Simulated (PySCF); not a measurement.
# C5H16BNSi (SMILES [BH3-][NH2+]C1([SiH2]CC)CC1): what the fields show

```xyz
24

B    -2.0802   -0.7585   -1.0987
N    -1.2359   -0.7762    0.3091
C    -0.5759    0.4687    0.6655
Si    0.7188    1.0899   -0.5819
C     1.8241   -0.3923   -1.0411
C     2.5658   -0.9977    0.1491
C    -1.4271    1.4654    1.3899
C    -0.3732    0.7126    2.1394
H    -2.8871    0.1115   -1.0015
H    -2.5729   -1.8441   -1.1788
H    -1.2824   -0.5516   -1.9656
H    -0.5511   -1.5216    0.2169
H    -1.9045   -1.0427    1.0281
H     0.1077    1.7333   -1.7378
H     1.5204    2.0846    0.1552
H     2.5561   -0.0688   -1.7810
H     1.2258   -1.1636   -1.5280
H     3.2404   -0.2668    0.5889
H     3.1553   -1.8598   -0.1597
H     1.8763   -1.3238    0.9261
H    -1.2683    2.5128    1.1885
H    -2.4625    1.2143    1.5677
H    -0.6909   -0.0495    2.8395
H     0.5095    1.2438    2.4607
```

Geometry: GFN2-xTB.

Theory: PBE0/pcSseg-1, SCF density, gas phase, non-relativistic (PySCF 2.14.0).

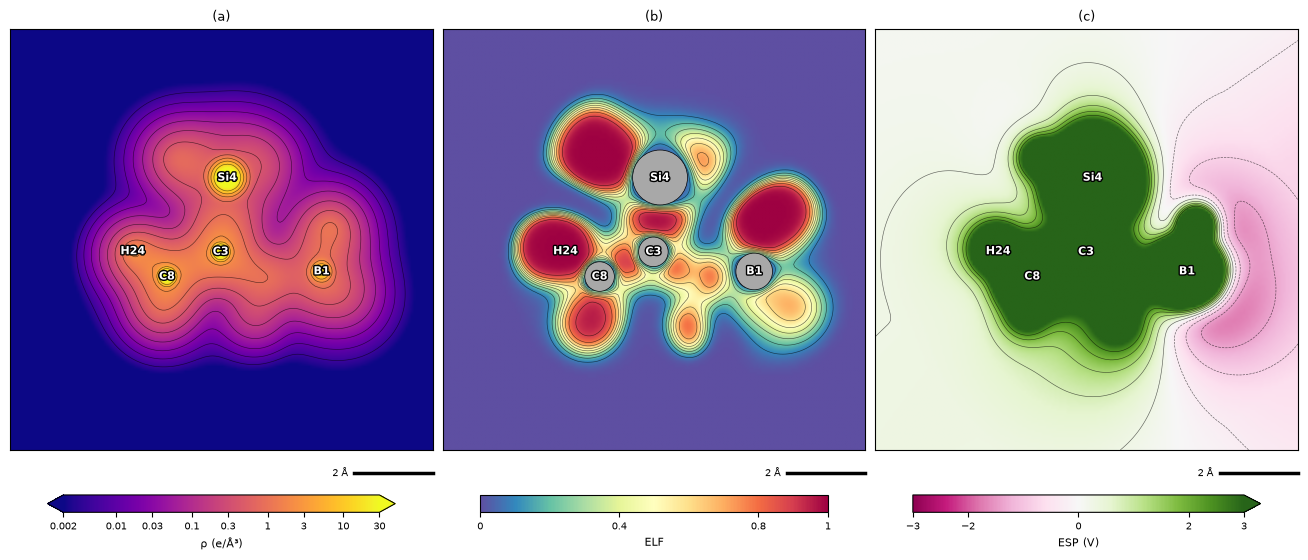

Figure 1. (a) total electron density; (b) ELF; (c) molecular electrostatic potential on the plane of atoms Si4, C3 and C8. Grey discs cover the atomic cores in the ELF map.

### What do the fields say about this system?

The section cuts through B, C, Si and H sites.
C–C (1.51 Å): the density is about 1.6 e/Å³ at the midpoint; the ELF peaks at about 0.85 between the atoms (a shared electron pair).
C–Si (1.90 Å): ρ is about 0.91 e/Å³ halfway; the ELF peaks at about 0.95 between the atoms (a shared electron pair).
C–H (1.08 Å): ρ at the midpoint is about 2 e/Å³; the ELF climbs to about 1 towards the hydrogen, as it does in any bond to H: an ordinary covalent bond to hydrogen.
In this plane, outside the dense part of the molecule, the potential is most negative (−1.7 V) near H10, which lies off the plane.

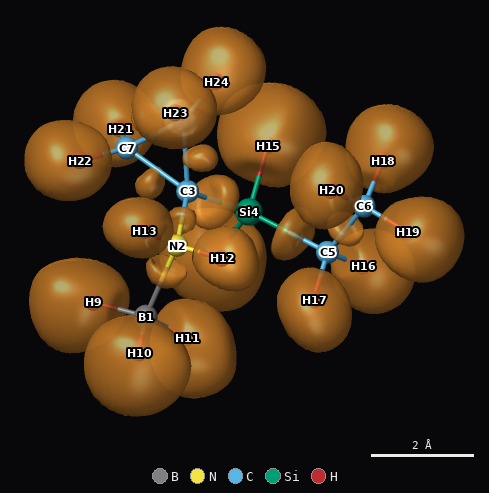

Figure 2. Isosurface of the electron localisation function at 0.85 (orange), seen across its widest extent. Only the valence region is drawn (cores and ρ < 0.01 e/Å³ removed).

### Identify the bonds, lone pairs and shells in this picture.

The ELF exceeds this value in one region between bonded B–N atoms (shared pairs), four regions between bonded C–C atoms (shared pairs), one region between bonded C–N atoms (shared pairs), two regions between bonded C–Si atoms (shared pairs) and 16 regions around hydrogen nuclei.


C–N (1.45 Å): the ELF peaks at about 0.95 between the atoms: localised, covalent bonding. C–C (1.50 Å): the ELF peaks at about 0.90 between the atoms; a shared electron pair.

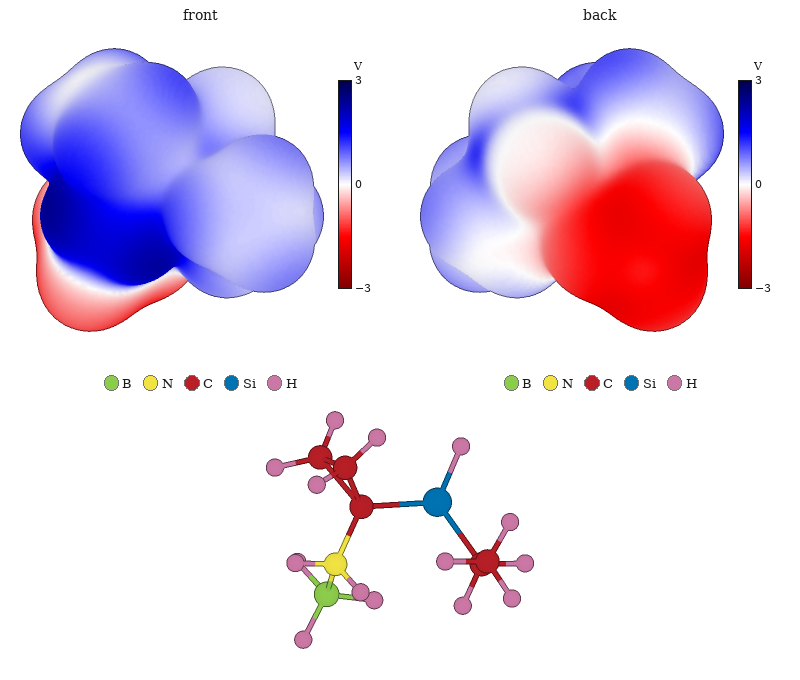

Figure 3. The molecular electrostatic potential painted on the density surface at 0.002 e/bohr³, seen from the front and from behind; the colour scale runs from red (negative) to blue (positive). The bare structure is drawn below in the same view.

### Describe the electrostatic potential map.

The most negative region (about −1.7 V) lies over H9, the most positive (about +2.3 V) over H13.

The PBE0/pcSseg-1 NMR shielding run behind this (24 atoms in its input) took 63 s of wall time on one thread of Arm Neoverse V1, with a peak memory of 0.93 GiB. The host was shared with other jobs.
